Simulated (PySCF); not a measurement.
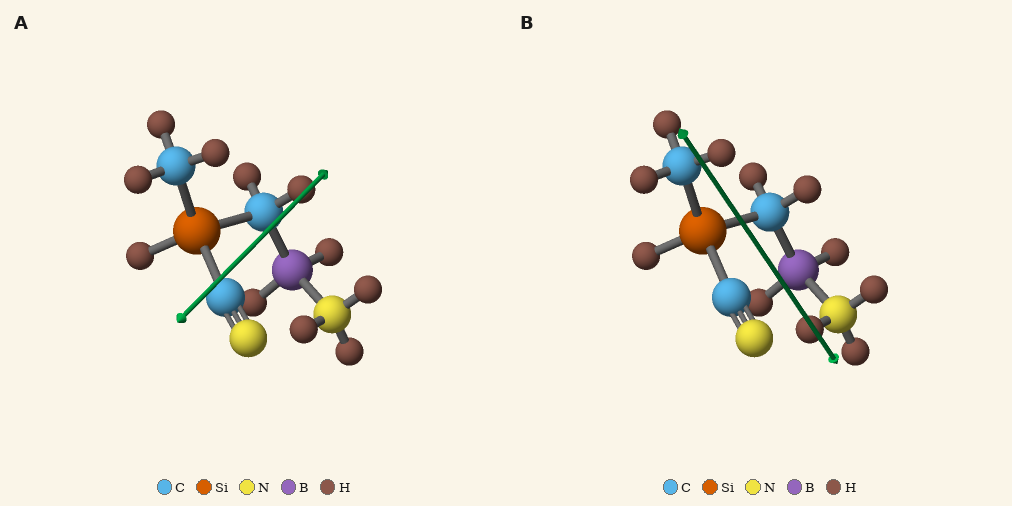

The double arrows show the directions of two transition dipoles from the ground state (lengths mean nothing). Computed geometry: GFN2-xTB optimisation. No frequency run is at hand to confirm it as a minimum. Level of theory: TDDFT CAM-B3LYP/def2-SVPD, vertical, gas phase, core orbitals frozen in the response (PySCF 2.14.0).

Question. One belongs to singlet state 2 and one to singlet state 3. Which is which?

Answer. A: state 3, 7.10 eV (175 nm), oscillator strength 0.037, mainly HOMO → LUMO+2 (weight 0.73).
B: state 2, 6.89 eV (180 nm), oscillator strength 0.018, of mixed character, with the largest part HOMO → LUMO+1 (weight 0.48).

The geometry is semi-empirical. Around B, Si such bond lengths and angles can be off by a tenth of an ångström or more and by several degrees, and values that hang on the shape move with them.

Run time: the TDDFT CAM-B3LYP/def2-SVPD run behind this (18 atoms in its input) took 1.9 min of wall time on one thread of Arm Neoverse N1, with a peak memory of 1 GiB. The host was shared with other jobs.
